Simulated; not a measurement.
**CHF₂GeN: density, localisation and related maps**

```xyz
6

N     2.8706   -1.4810    1.5385
C     2.0313   -0.9015    0.9730
Ge   -1.6754    1.1911   -1.3222
F    -2.4663   -0.3546   -0.9050
F    -0.0729    0.8207   -0.5735
H     1.2489   -0.3559    0.4427
```

At this geometry the atoms fall into two loosely joined parts.

Method: RKS PBE/def2-SVPD.

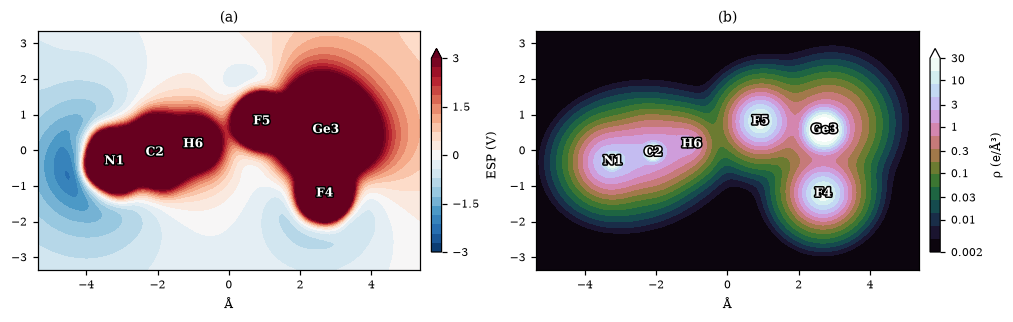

Figure 1. (a) electrostatic potential; (b) electron density on the molecular plane.

Question: What do the fields say about this system?

Answer:
- Atoms in the plane: N, C, Ge, F and H.
- C–N (1.17 Å): ρ at the midpoint is about 3.4 e/Å³.
- Ge–F (1.79 Å): the density is about 0.82 e/Å³ at the midpoint.
- C–H (1.09 Å): ρ at the midpoint is about 2 e/Å³.
- In this plane, outside the dense part of the molecule, the potential is most negative (−2.2 V) near N1.

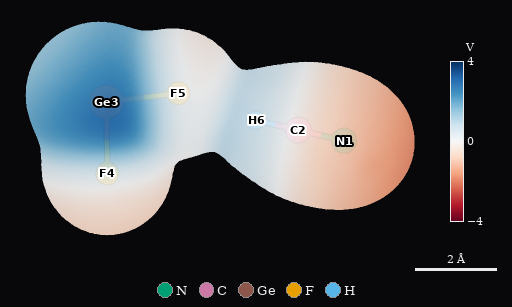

Figure 2. The electrostatic potential painted on the density surface at 0.002 e/bohr³, seen at a tilt; the colour scale runs from red (negative) to blue (positive).

Question: Where is the surface potential most negative and most positive?

Answer: The most negative region (about −1.8 V) lies over N1, the most positive (about +3.0 V) over Ge3. N1 is a likely acceptor of a hydrogen bond.

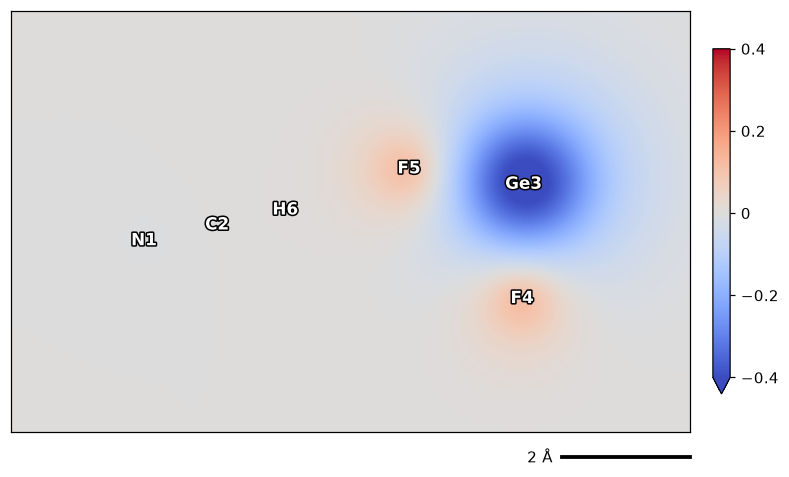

Figure 3. The LUMO on a plane 0.8 Å above the molecular plane (values in Å⁻³ᐟ²; the overall sign is arbitrary).

Question: Where does this orbital lie, and at what energy?

Answer: It lies mainly on Ge3 (about 85 %), F4 (about 5 %) and F5 (about 5 %); it changes sign across the molecular plane (π type). Its energy is −4.19 eV.

Cost: the PBE/def2-SVPD relaxation behind this (6 atoms in its input) took 60 s on 2 threads of Arm Neoverse V2, with a peak memory of 0.25 GiB. The command was `dft run input.yaml --threads 2 --pin off --max-ram 3072MiB --backend cpu --events-out ev --progress --plain --runs-dir out`. The host was shared with other jobs. The program was a development build.
